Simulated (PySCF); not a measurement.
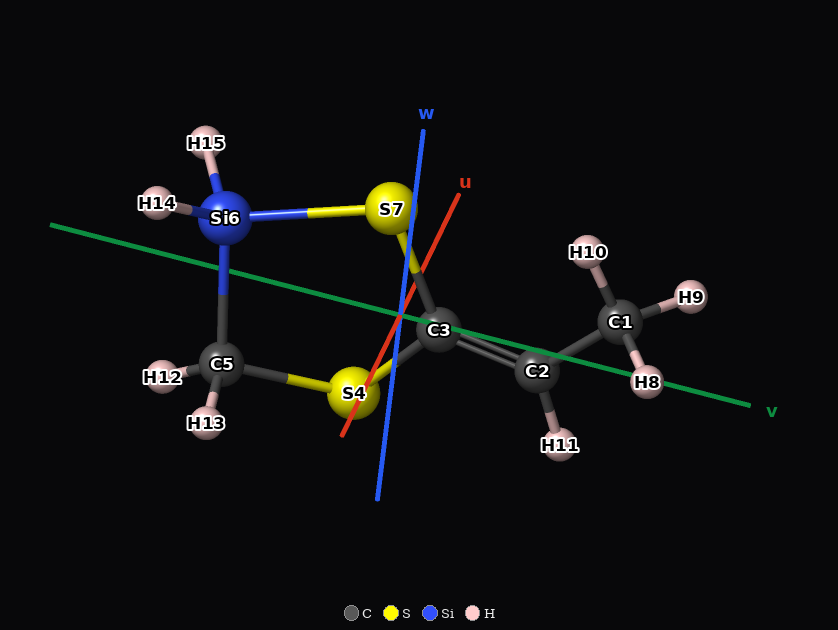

The lines u, v and w are the principal axes of the static dipole polarisability. Computed geometry: GFN2-xTB optimisation. No frequency run is at hand to confirm it as a minimum. Level of theory: CAM-B3LYP/def2-SVPD (PySCF 2.14.0).

> Along which axis is the molecule most polarisable, and along which least?

Most along v (nearly parallel to the C2–C3 bond), least along u.

> Give the three principal values.

u 82.5, v 148.2, w 109.8 bohr³; mean 113.5, anisotropy 57.2 bohr³.

The geometry is semi-empirical. Around Si such bond lengths and angles can be off by a tenth of an ångström or more and by several degrees, and values that hang on the shape move with them.

Run time: the TDDFT CAM-B3LYP/def2-SVPD run behind this (15 atoms in its input) took 82 s of wall time on one thread of Arm Neoverse N1, with a peak memory of 1 GiB. The host was shared, so the time is rough.
